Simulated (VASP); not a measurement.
# CoSi: structure and properties in VASP, part 6 of 12

Wanted: the relaxed cell of CoSi and its properties. The start is a computed cell from the Materials Project.

VASP 6.6.1; PBE with D3(BJ), DFT+U (Co d 3 eV), spin-polarised from a ferromagnetic start; plane waves and PAW (Co, Si).

Still holding for the runs below: A U on the itinerant d states of such a compound is hard to justify; it moves the bands at the Fermi level.

So far. Step 5 (Bands along the symmetry lines (PBE + D3(BJ) + U)): Of the bands kept, 2 cross the Fermi level on this path.

## (6) Density of states (PBE + D3(BJ) + U)

A density of states needs more k-points than a total energy; ISMEAR = -5 takes tetrahedra, and LORBIT projects the states on the PAW spheres. The mesh is finer than in the run before.

INCAR reads:

```
SYSTEM = CoSi
PREC = Accurate
ENCUT = 400
EDIFF = 1E-06
NELM = 100
ISMEAR = -5
SIGMA = 0.05
LREAL = .FALSE.
ALGO = Normal
GGA = PE
IVDW = 12
NBANDS = 55
ISPIN = 2
MAGMOM = 2 2 2 2 0 0 0 0
LDAU = .TRUE.
LDAUTYPE = 2
LDAUL = 2 -1
LDAUU = 3 0
LDAUJ = 0 0
LDAUPRINT = 1
LASPH = .TRUE.
LMAXMIX = 4
LORBIT = 11
LWAVE = .FALSE.
LCHARG = .FALSE.
KPAR = 4
NEDOS = 2001
```

POSCAR reads:

```
CoSi
1.0
    4.3353836542      0.0000000000      0.0000000000
    0.0000000000      4.3353836542      0.0000000000
    0.0000000000      0.0000000000      4.3353836542
Co Si
4 4
Direct
    0.8542424464      0.6457575536      0.3542424464
    0.6457575536      0.3542424464      0.8542424464
    0.3542424464      0.8542424464      0.6457575536
    0.1457575536      0.1457575536      0.1457575536
    0.1565623114      0.3434376886      0.6565623114
    0.3434376886      0.6565623114      0.1565623114
    0.6565623114      0.1565623114      0.3434376886
    0.8434376886      0.8434376886      0.8434376886
```

KPOINTS reads:

```
Automatic mesh
0
Gamma
9 9 9
0 0 0
```

Potentials, in the order of the species: Co and Si (PBE family, release 64).

Command:

```sh
$ mpirun -np 4 vasp_std
```

Log:

```text
[... set-up lines as in an earlier step ...]
 entering main loop
       N       E                     dE             d eps       ncg     rms          rms(c)
DAV:   1     0.339985067481E+03    0.33999E+03   -0.16508E+04  9900   0.913E+02
DAV:   2    -0.108389879385E+02   -0.35082E+03   -0.31481E+03  9922   0.242E+02
DAV:   3    -0.456505354319E+02   -0.34812E+02   -0.31924E+02 10859   0.839E+01
DAV:   4    -0.466468255740E+02   -0.99629E+00   -0.99032E+00 11737   0.148E+01
DAV:   5    -0.466736155066E+02   -0.26790E-01   -0.26786E-01 12769   0.206E+00    0.311E+01
DAV:   6    -0.511802307265E+02   -0.45066E+01   -0.25383E+01 12188   0.785E+01    0.230E+01
DAV:   7    -0.438762126030E+02    0.73040E+01   -0.16665E+01 12362   0.581E+01    0.807E+00
DAV:   8    -0.438605471970E+02    0.15665E-01   -0.73620E-01 13644   0.498E+00    0.345E+00
DAV:   9    -0.439603806368E+02   -0.99833E-01   -0.10446E-01 15558   0.300E+00    0.165E+00
DAV:  10    -0.439908343112E+02   -0.30454E-01   -0.53206E-02 15414   0.203E+00    0.751E-01
DAV:  11    -0.439943880229E+02   -0.35537E-02   -0.22375E-02 12524   0.849E-01    0.324E-01
DAV:  12    -0.439950545295E+02   -0.66651E-03   -0.22641E-03 11401   0.330E-01    0.162E-01
DAV:  13    -0.439954008608E+02   -0.34633E-03   -0.28494E-04 12411   0.102E-01    0.413E-02
DAV:  14    -0.439954263853E+02   -0.25524E-04   -0.10173E-04 12099   0.610E-02    0.201E-02
DAV:  15    -0.439954295050E+02   -0.31197E-05   -0.13815E-05 11193   0.216E-02    0.102E-02
DAV:  16    -0.439954281990E+02    0.13061E-05   -0.19178E-06  8164   0.961E-03    0.473E-03
DAV:  17    -0.439954278453E+02    0.35369E-06   -0.98700E-07  6531   0.623E-03
   1 F= -.48205961E+02 E0= -.48205961E+02  d E =0.000000E+00  mag=     0.0001
 -----------------------------------------------------------------------------
|                                                                             |
|           W    W    AA    RRRRR   N    N  II  N    N   GGGG   !!!           |
|           W    W   A  A   R    R  NN   N  II  NN   N  G    G  !!!           |
|           W    W  A    A  R    R  N N  N  II  N N  N  G       !!!           |
|           W WW W  AAAAAA  RRRRR   N  N N  II  N  N N  G  GGG   !            |
|           WW  WW  A    A  R   R   N   NN  II  N   NN  G    G                |
|           W    W  A    A  R    R  N    N  II  N    N   GGGG   !!!           |
|                                                                             |
|     Tetrahedron method does not include variations of the Fermi             |
|     occupations, so forces and stress will be inaccurate. We suggest        |
|     using a different smearing scheme ISMEAR = 1 or 2 for metals in         |
|     relaxations.                                                            |
|                                                                             |
 -----------------------------------------------------------------------------
```

Wall time 86 s (4 MPI ranks of AMD EPYC 7R43, shared host); peak memory 1.2 GiB; 5.6 min of CPU time.

OUTCAR, selected parts (step 6):

```text
   k-points           NKPTS =     45   k-points in BZ     NKDIM =     45   number of bands    NBANDS=     55

   NELECT =      52.0000    total number of electrons

atom =   1  type =  1  l = 2

 onsite density matrix

spin component  1

  0.7668  0.0151 -0.0108 -0.0151  0.0049
  0.0151  0.7668  0.0011 -0.0151 -0.0118
 -0.0108  0.0011  0.8000 -0.0096  0.0000
 -0.0151 -0.0151 -0.0096  0.7668 -0.0069
  0.0049 -0.0118  0.0000 -0.0069  0.8000

spin component  2

 occupancies and eigenvectors

  o =  0.7477  v =  0.0000  0.0000  0.0000  0.0000  0.0000  0.6475  0.0634  0.2631  0.7109  0.0472      0.0000  0.0000  0.0000  0.0000  0.0000  0.0000  0.0000  0.0000  0.0000  0.0000
  o =  0.7477  v =  0.0000  0.0000  0.0000  0.0000  0.0000 -0.4470  0.7842 -0.0472  0.3373  0.2631      0.0000  0.0000  0.0000  0.0000  0.0000  0.0000  0.0000  0.0000  0.0000  0.0000
  o =  0.7477  v = -0.7384  0.6047 -0.1896 -0.1337  0.1879  0.0000  0.0000  0.0000  0.0000  0.0000      0.0000  0.0000  0.0000  0.0000  0.0000  0.0000  0.0000  0.0000  0.0000  0.0000
  o =  0.7477  v = -0.2720 -0.5035 -0.1879 -0.7754 -0.1896  0.0000  0.0000  0.0000  0.0000  0.0000      0.0000  0.0000  0.0000  0.0000  0.0000  0.0000  0.0000  0.0000  0.0000  0.0000
  o =  0.7970  v =  0.0000  0.0000  0.0000  0.0000  0.0000  0.5774  0.5774  0.0000 -0.5774 -0.0000      0.0000  0.0000  0.0000  0.0000  0.0000  0.0000  0.0000  0.0000  0.0000  0.0000
  o =  0.7970  v = -0.5774 -0.5774  0.0000  0.5774  0.0000  0.0000  0.0000  0.0000  0.0000  0.0000      0.0000  0.0000  0.0000  0.0000  0.0000  0.0000  0.0000  0.0000  0.0000  0.0000
  o =  0.8040  v =  0.0000  0.0000  0.0000  0.0000  0.0000 -0.2182  0.1091  0.8772 -0.1091 -0.3989      0.0000  0.0000  0.0000  0.0000  0.0000  0.0000  0.0000  0.0000  0.0000  0.0000
  o =  0.8040  v =  0.0000  0.0000  0.0000  0.0000  0.0000  0.0000 -0.1890  0.3989 -0.1890  0.8772      0.0000  0.0000  0.0000  0.0000  0.0000  0.0000  0.0000  0.0000  0.0000  0.0000
  o =  0.8040  v = -0.0926  0.2172  0.0104  0.1246 -0.9637  0.0000  0.0000  0.0000  0.0000  0.0000      0.0000  0.0000  0.0000  0.0000  0.0000  0.0000  0.0000  0.0000  0.0000  0.0000
  o =  0.8040  v =  0.1973 -0.0185 -0.9637  0.1788 -0.0104  0.0000  0.0000  0.0000  0.0000  0.0000      0.0000  0.0000  0.0000  0.0000  0.0000  0.0000  0.0000  0.0000  0.0000  0.0000

atom =   2  type =  1  l = 2

 onsite density matrix

spin component  1

  0.7668 -0.0151 -0.0108  0.0151  0.0049
 -0.0151  0.7668 -0.0011 -0.0151  0.0118
 -0.0108 -0.0011  0.8000  0.0096  0.0000
  0.0151 -0.0151  0.0096  0.7668  0.0069
  0.0049  0.0118  0.0000  0.0069  0.8000

spin component  2

 occupancies and eigenvectors

  o =  0.7477  v =  0.0000  0.0000  0.0000  0.0000  0.0000  0.7709  0.5219  0.2162 -0.2490 -0.1571      0.0000  0.0000  0.0000  0.0000  0.0000  0.0000  0.0000  0.0000  0.0000  0.0000
  o =  0.7477  v =  0.0000  0.0000  0.0000  0.0000  0.0000  0.1575 -0.5888  0.1571 -0.7464  0.2162      0.0000  0.0000  0.0000  0.0000  0.0000  0.0000  0.0000  0.0000  0.0000  0.0000
  o =  0.7477  v = -0.5409 -0.7654 -0.0865 -0.2245  0.2525  0.0000  0.0000  0.0000  0.0000  0.0000      0.0000  0.0000  0.0000  0.0000  0.0000  0.0000  0.0000  0.0000  0.0000  0.0000
  o =  0.7477  v =  0.5715 -0.1826  0.2525 -0.7542  0.0865  0.0000  0.0000  0.0000  0.0000  0.0000      0.0000  0.0000  0.0000  0.0000  0.0000  0.0000  0.0000  0.0000  0.0000  0.0000
  o =  0.7970  v =  0.0000  0.0000  0.0000  0.0000  0.0000 -0.5774  0.5774  0.0000 -0.5774  0.0000      0.0000  0.0000  0.0000  0.0000  0.0000  0.0000  0.0000  0.0000  0.0000  0.0000
  o =  0.7970  v =  0.5774 -0.5774  0.0000  0.5774 -0.0000  0.0000  0.0000  0.0000  0.0000  0.0000      0.0000  0.0000  0.0000  0.0000  0.0000  0.0000  0.0000  0.0000  0.0000  0.0000
  o =  0.8040  v =  0.0000  0.0000  0.0000  0.0000  0.0000 -0.0604 -0.2118 -0.1405 -0.1514 -0.9533      0.0000  0.0000  0.0000  0.0000  0.0000  0.0000  0.0000  0.0000  0.0000  0.0000
[...]
o =  0.8040  v = -0.1980 -0.0200 -0.9637 -0.1780 -0.0037  0.0000  0.0000  0.0000  0.0000  0.0000      0.0000  0.0000  0.0000  0.0000  0.0000  0.0000  0.0000  0.0000  0.0000  0.0000

atom =   4  type =  1  l = 2

 onsite density matrix

spin component  1

  0.7668  0.0151  0.0108  0.0151 -0.0049
  0.0151  0.7668 -0.0011  0.0151  0.0118
  0.0108 -0.0011  0.8000 -0.0096  0.0000
  0.0151  0.0151 -0.0096  0.7668 -0.0069
 -0.0049  0.0118  0.0000 -0.0069  0.8000

spin component  2

 occupancies and eigenvectors

  o =  0.7477  v =  0.0000  0.0000  0.0000  0.0000  0.0000  0.7548 -0.1849 -0.2646 -0.5698  0.0374      0.0000  0.0000  0.0000  0.0000  0.0000  0.0000  0.0000  0.0000  0.0000  0.0000
  o =  0.7477  v =  0.0000  0.0000  0.0000  0.0000  0.0000 -0.2222  0.7647 -0.0374 -0.5425 -0.2646      0.0000  0.0000  0.0000  0.0000  0.0000  0.0000  0.0000  0.0000  0.0000  0.0000
  o =  0.7477  v =  0.1859  0.5692 -0.1650 -0.7551 -0.2098  0.0000  0.0000  0.0000  0.0000  0.0000      0.0000  0.0000  0.0000  0.0000  0.0000  0.0000  0.0000  0.0000  0.0000  0.0000
  o =  0.7477  v =  0.7646 -0.5433 -0.2098 -0.2213  0.1650  0.0000  0.0000  0.0000  0.0000  0.0000      0.0000  0.0000  0.0000  0.0000  0.0000  0.0000  0.0000  0.0000  0.0000  0.0000
  o =  0.7970  v =  0.0000  0.0000  0.0000  0.0000  0.0000  0.5774  0.5774 -0.0000  0.5774  0.0000      0.0000  0.0000  0.0000  0.0000  0.0000  0.0000  0.0000  0.0000  0.0000  0.0000
  o =  0.7970  v =  0.5774  0.5774 -0.0000  0.5774 -0.0000  0.0000  0.0000  0.0000  0.0000  0.0000      0.0000  0.0000  0.0000  0.0000  0.0000  0.0000  0.0000  0.0000  0.0000  0.0000
  o =  0.8040  v =  0.0000  0.0000  0.0000  0.0000  0.0000  0.1126 -0.2182  0.1108  0.1056 -0.9572      0.0000  0.0000  0.0000  0.0000  0.0000  0.0000  0.0000  0.0000  0.0000  0.0000
  o =  0.8040  v =  0.0000  0.0000  0.0000  0.0000  0.0000 -0.1869 -0.0040 -0.9572  0.1910 -0.1108      0.0000  0.0000  0.0000  0.0000  0.0000  0.0000  0.0000  0.0000  0.0000  0.0000
  o =  0.8040  v =  0.0921 -0.2171  0.0079  0.1251 -0.9637  0.0000  0.0000  0.0000  0.0000  0.0000      0.0000  0.0000  0.0000  0.0000  0.0000  0.0000  0.0000  0.0000  0.0000  0.0000
  o =  0.8040  v = -0.1976  0.0191 -0.9637  0.1785 -0.0079  0.0000  0.0000  0.0000  0.0000  0.0000      0.0000  0.0000  0.0000  0.0000  0.0000  0.0000  0.0000  0.0000  0.0000  0.0000

 E-fermi :  12.8104

 spin component 1
 k-point     1 :       0.0000    0.0000    0.0000
  band No.  band energies     occupation
    ...
     22      11.7361      1.00000
     23      11.8367      1.00000
     24      11.8367      1.00000
     25      12.8071      1.00000
     26      12.8071      0.86977
     27      12.8071      0.00009
     28      15.6816      0.00000
     29      15.6816      0.00000
     30      15.6816      0.00000
     31      16.0862      0.00000
    ...

 k-point     2 :       0.1111    0.0000    0.0000
  band No.  band energies     occupation
    ...
     22      11.8152      1.00000
     23      11.8457      1.00000
     24      11.9406      1.00000
     25      12.6288      1.00000
     26      12.7712      1.10515
     27      13.1031     -0.00000
     28      15.1945      0.00000
     29      15.3458      0.00000
     30      15.6619      0.00000
     31      15.7399      0.00000
    ...

 Edisp (eV)   -4.21053

  Total      -0.00974    -0.00974    -0.00974     0.00000    -0.00000     0.00000
  in kB      -0.19158    -0.19158    -0.19158     0.00000    -0.00000     0.00000
  external pressure =       -0.19 kB  Pullay stress =        0.00 kB

 POSITION                                       TOTAL-FORCE (eV/Angst)
 -----------------------------------------------------------------------------------
      3.70347      2.79961      1.53578        -0.002622      0.002622     -0.002622
      2.79961      1.53578      3.70347         0.002622     -0.002622     -0.002622
      1.53578      3.70347      2.79961        -0.002622     -0.002622      0.002622
      0.63191      0.63191      0.63191         0.002622      0.002622      0.002622
      0.67876      1.48893      2.84645        -0.001763      0.001763     -0.001763
      1.48893      2.84645      0.67876         0.001763     -0.001763     -0.001763
      2.84645      0.67876      1.48893        -0.001763     -0.001763      0.001763
      3.65663      3.65663      3.65663         0.001763      0.001763      0.001763
 -----------------------------------------------------------------------------------
    total drift:                                0.000000      0.000000      0.000000

  FREE ENERGIE OF THE ION-ELECTRON SYSTEM (eV)
  ---------------------------------------------------
  free  energy   TOTEN  =       -48.2059614730 eV

  energy  without entropy=      -48.2059614730  energy(sigma->0) =      -48.20596147

[... 8 parts as in an earlier step ...]

[... 14 further parts left out ...]
```

With tetrahedra the forces and stress of a metal are not exact derivatives of the energy.

This step gave:

| Quantity | Value |
| --- | --- |
| irreducible k-points | 45 |
| Fermi energy | 12.81 eV |
| pressure | -0.01916 GPa |
| DOS at the Fermi level | 0.9680 states/eV/cell |

The density of states has structure finer than the step of the table below, so its rows give means over 1 eV, whole bins alone (the curve runs from -12.0 to 3.93 eV). Peaks (eV: height): total -3.0: 17.7, -2.9: 19.6, -2.7: 13.6, -1.5: 13.0; Co d -3.0: 12.6, -2.9: 13.7, -2.7: 9.50, -1.5: 11.6; Si p -5.1: 1.07, -4.2: 1.24, -2.9: 0.947, -2.7: 0.929; Co p -4.2: 0.611, -2.9: 1.37, -2.7: 0.726, -2.5: 0.595; Si s -10.8: 0.695, -9.2: 0.732, -7.4: 0.562, 2.4: 0.453.

States under -12.0 eV and over 3.9 eV are left out; both spin channels agree and are summed. Table of density of states by energy, zero at the Fermi level; means over each step; values in states/eV/cell:

```csv
energy (eV),total,Co d,Si p,Co p,Si s,Co s
-11,1.55,0.0573,0.0664,0.153,0.518,0.157
-10,0.869,0.0584,0.0476,0.0935,0.284,0.0558
-9,2.06,0.245,0.174,0.171,0.553,0.181
-8,1.34,0.254,0.102,0.104,0.363,0.0716
-7,1.70,0.336,0.260,0.111,0.201,0.222
-6,2.96,0.815,0.564,0.205,0.113,0.304
-5,3.70,1.43,0.632,0.299,0.105,0.212
-4,4.98,2.87,0.590,0.304,0.0807,0.0817
-3,11.1,7.93,0.615,0.578,0.0669,0.129
-2,9.14,7.53,0.307,0.281,0.0289,0.0425
-1,7.42,6.57,0.120,0.177,0.0260,0.0190
0,3.86,3.25,0.147,0.128,0.0229,0.0367
1,2.66,1.81,0.225,0.148,0.0627,0.0415
2,2.85,1.62,0.260,0.132,0.273,0.0771
3,3.65,1.56,0.481,0.192,0.318,0.203
```

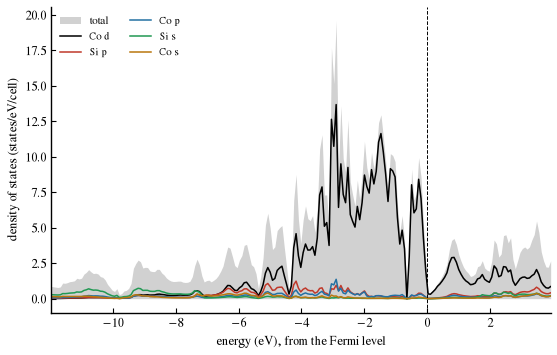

Density of states, plotted against energy.

The finer mesh and the other smearing move the Fermi level by -0.04 eV from the 6×6×6 run, a small shift, which tests the Fermi level alone. Of the states within 0.3 eV of the Fermi level, the largest shares in the PAW spheres are Co d 83 %. The rest lies in smaller channels or between the spheres.

(Part 6 of 12 ends here.)

[Lines on the potential files, build, host, timing and source positions are cut from VASP's logs without a mark.]

[Logs are printed without paths, hosts, clocks, repeated set-up lines and the standing remarks that a program may print on its own settings, such as how far it seeks lower states.]

[Hosts, paths, dates, database ids (printed as entryN), source tags and the programs' standing remarks are cut or masked in the printed files.]

[A measured line is paired with the nearest computed mode of its activity, which favours agreement.]

[In band tables of VASP the shares of atoms and orbitals are scaled to a sum of 1 inside the atoms' spheres.]
